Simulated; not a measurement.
# MoSeS: zone-centre modes as displacements

A single layer of MoSeS with a hexagonal cell, 3.2 Å from its lowest to its highest nuclei, with a = 3.203 Å in the plane. Drawn are two of the zone-centre modes. The arrows give direction and relative size of each atom's displacement. Modes computed with PBEsol by linear response.

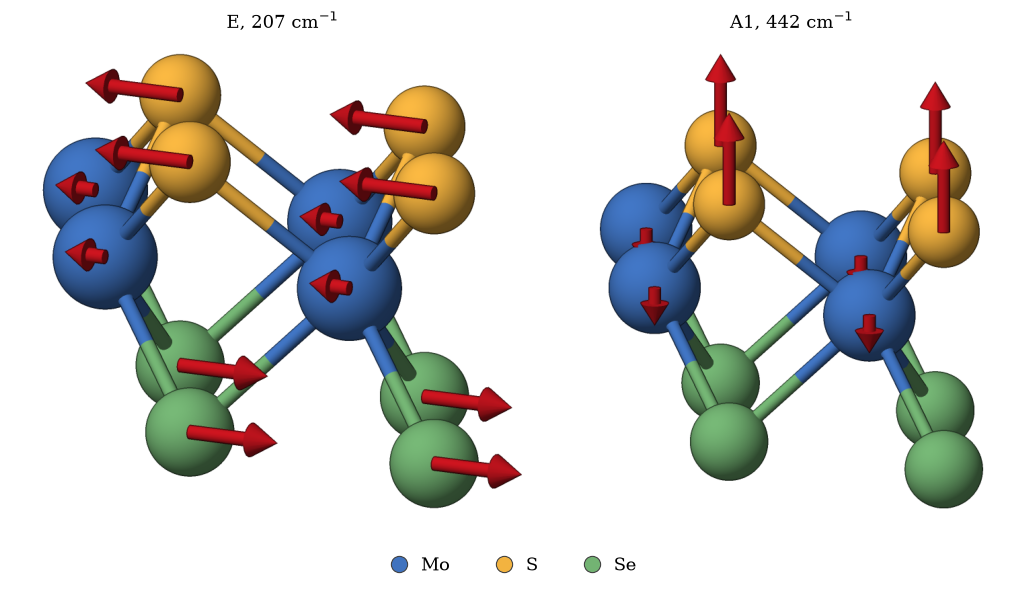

The E mode at 207 cm⁻¹ is twofold, so the motion can also point elsewhere; in it Se has 58 % of the kinetic energy. It is active in infrared absorption and Raman scattering. The A1 mode at 442 cm⁻¹: S has 65 % of the kinetic energy. It is seen in Raman scattering.

The run (DFPT phonons and Raman tensors, PBEsol, MoSeS, 3 atoms, k-mesh 12×12×1, cutoff 420 eV) took 7.1 min on 8 threads of Arm Neoverse V1, shared host.
